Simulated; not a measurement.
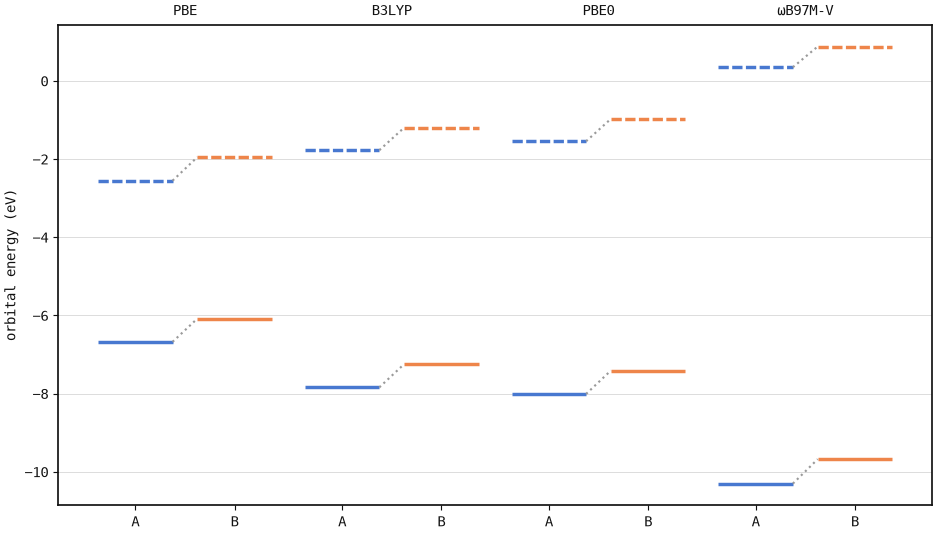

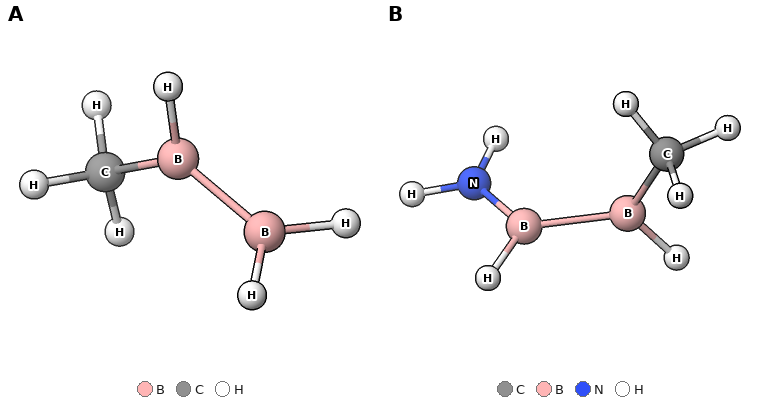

One change: A, CH₆B₂ (SMILES BBC), becomes B, CH₇B₂N (SMILES CBBN). H on B is replaced by NH₂. HOMO (solid) and LUMO (dashed) computed in def2-TZVPP at PBE0-D4/def2-TZVP geometries, both minima by their frequencies, gas phase. Empty levels above zero depend strongly on the basis.

Question: What does the change do to HOMO and LUMO?

Answer: PBE: the HOMO rises by 0.60 eV, the LUMO rises by 0.60 eV, and the separation goes from 4.12 to 4.13 eV. B3LYP: the HOMO rises by 0.60 eV, the LUMO rises by 0.58 eV, and the separation goes from 6.07 to 6.05 eV. PBE0: the HOMO rises by 0.60 eV, the LUMO rises by 0.57 eV, and the separation goes from 6.47 to 6.44 eV. ωB97M-V: the HOMO rises by 0.62 eV, the LUMO rises by 0.53 eV, and the separation goes from 10.65 to 10.56 eV.

Question: Do the functionals agree on the effect?

Answer: They agree on the direction for both levels; the HOMO shift lies between 0.60 and 0.62 eV and the LUMO shift between 0.53 and 0.60 eV, while the separations themselves differ by up to 6.5 eV between functionals.

Caveats: one conformer of each flexible molecule.
